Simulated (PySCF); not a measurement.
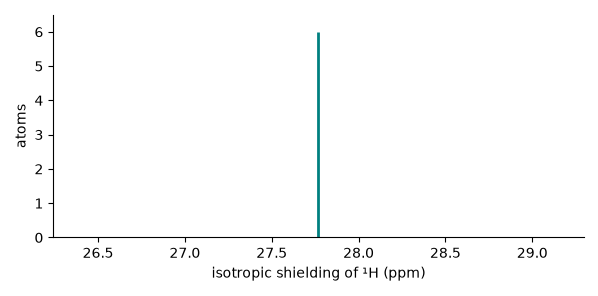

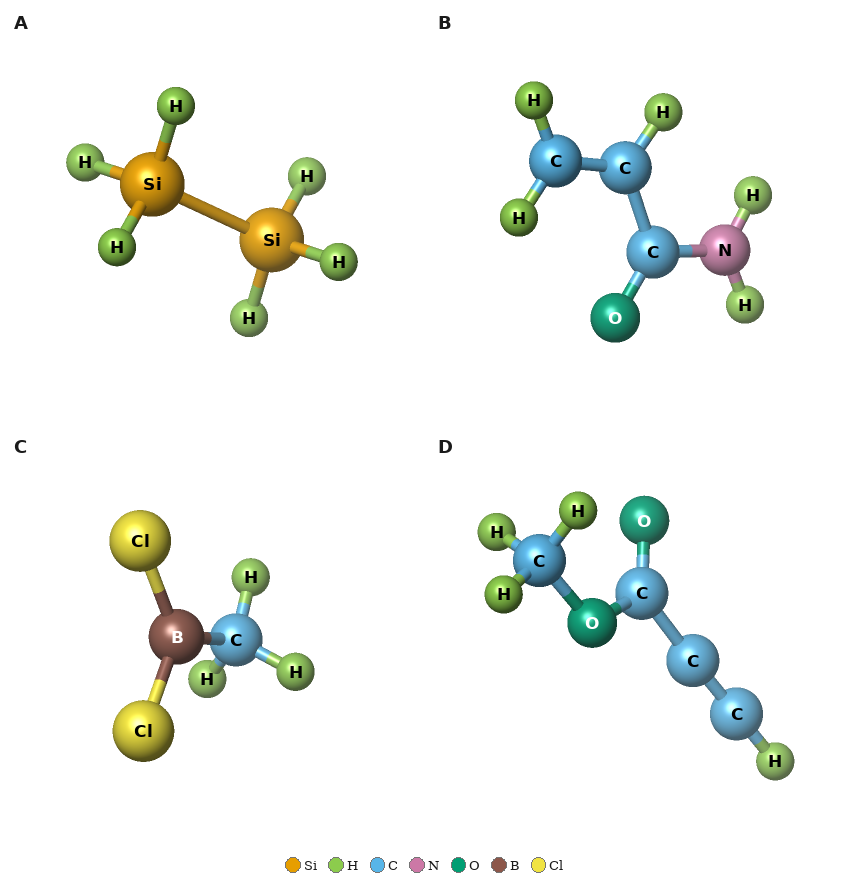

The sticks are computed shieldings of one of the molecules, for one fixed geometry (PBE0-D3(BJ)/def2-TZVP) with near-equal lines merged to their mean. Low shielding means a high chemical shift. Method: GIAO PBE0/pcSseg-2 NMR shielding, non-relativistic, gas phase (PySCF 2.14.0).

> Match the spectrum to a structure.

A, `[SiH3][SiH3]`. Its 6 H atoms give lines at 27.77 (6 atoms) ppm.

Time and hardware: 4 timed runs behind this (PBE0/pcSseg-2 NMR shielding; inputs of 7 to 10 atoms) needed 14 to 53 s of wall time each, on one thread of Arm Neoverse N1. The hosts were shared, so the times are rough.
